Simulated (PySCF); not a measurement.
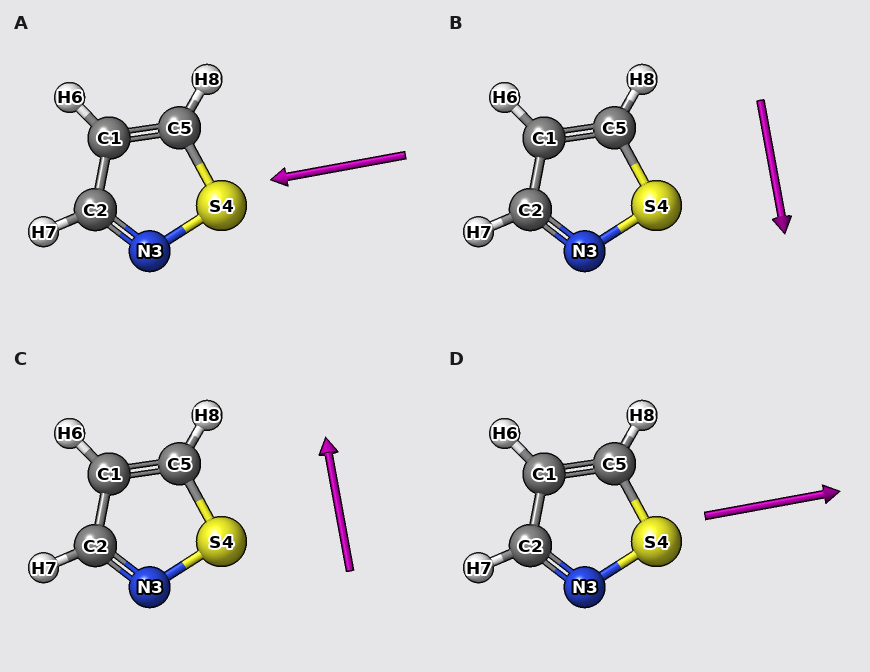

The same molecule four times, each with an arrow. Computed geometry: PBE0-D3(BJ)/def2-SVP optimisation. No frequency run is at hand to confirm it as a minimum. Level of theory: PBE0/pcSseg-1 in acetone (IEF-PCM) (PySCF 2.14.0).

> Which arrow points along the dipole moment, from the negative to the positive end?

C. The dipole moment is 3.36 D; it points from the side of N3 to the side of H6, H8 (the outermost atoms at the two ends).

Timing: the PBE0/pcSseg-1 NMR shielding run behind this (8 atoms in its input) took 21 s on one thread (processor not recorded).
